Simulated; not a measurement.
# AlH5NSi (doublet): what the fields show

Input file:

```
crystal:
  periodic: [false, false, false]
  atoms:
    - { symbol: "N", position_ang: [-1.95043, 0.37724, -0.99046] }
    - { symbol: Al, position_ang: [-0.33181, 0.85125, -0.67316] }
    - { symbol: Si, position_ang: [0.90078, -0.71753, 0.80978] }
    - { symbol: H, position_ang: [-1.50319, 1.41593, -1.49815] }
    - { symbol: H, position_ang: [0.69501, 1.99984, -1.01606] }
    - { symbol: H, position_ang: [1.60445, -0.09733, 1.94955] }
    - { symbol: H, position_ang: [1.90323, -1.55341, 0.12323] }
    - { symbol: H, position_ang: [-0.12517, -1.61513, 1.35886] }
magnetization:
  spin_polarized: true
  initial_magnetization: 1
basis:
  gaussian: { orbitals: "6-31G*" }
hamiltonian:
  xc: hf
relax:
  f_tol: 0.02
  max_steps: 50
output:
  orbitals: {}
```

Launched as:

```sh
dft run input.yaml --threads 1 --pin off --max-ram 2048MiB --backend cpu --events-out ev --progress --plain --runs-dir out
```

The fields are those of the relaxed geometry.

Method: UHF/6-31G* in the program.

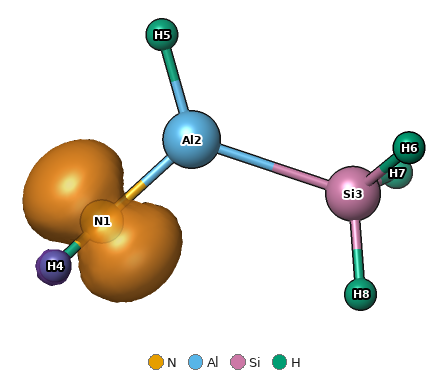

Figure 1. Isosurfaces of the spin density at +0.05 (orange) and −0.05 e/Å³ (purple), seen across its widest extent.

### Describe the spin distribution.

The unpaired spin (1 electron) lies mostly on N1 (about 0.9), in electrons by Hirshfeld's partition.

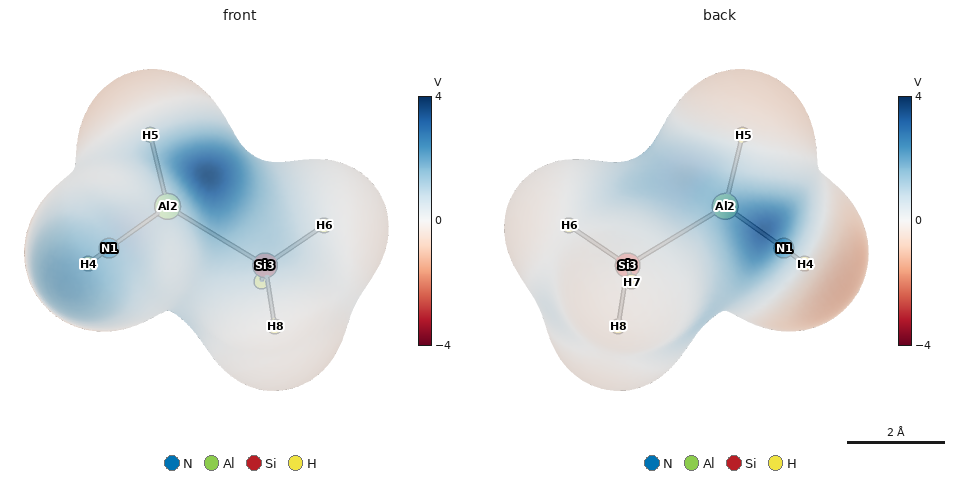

Figure 2. The electrostatic potential painted on the density surface at 0.002 e/bohr³, seen from the front and from behind; the colour scale runs from red (negative) to blue (positive).

### Where is the surface potential most negative and most positive?

The most negative region (about −1.3 V) lies over N1, the most positive (about +3.4 V) over Al2. N1 is a likely acceptor of a hydrogen bond.

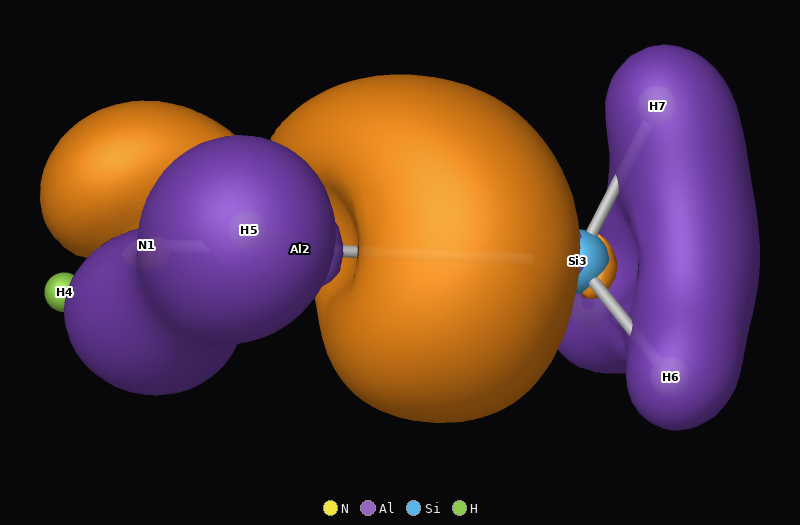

Figure 3. The HOMO (β) at ±0.1 Å⁻³ᐟ² (orange and purple are the two phases), seen from one side.

### Describe this orbital and give its energy.

By Hirshfeld shares it lies mainly on Si3 (about 35 %), Al2 (about 30 %), N1 (about 15 %) and H5 (about 5 %). Its energy is −10.09 eV.

Cost: the run behind this (8 atoms in its input) took 39 s of wall time on one thread of Arm Neoverse V1, with a peak memory of 0.14 GiB. The host was shared with other jobs. The program was a development build.
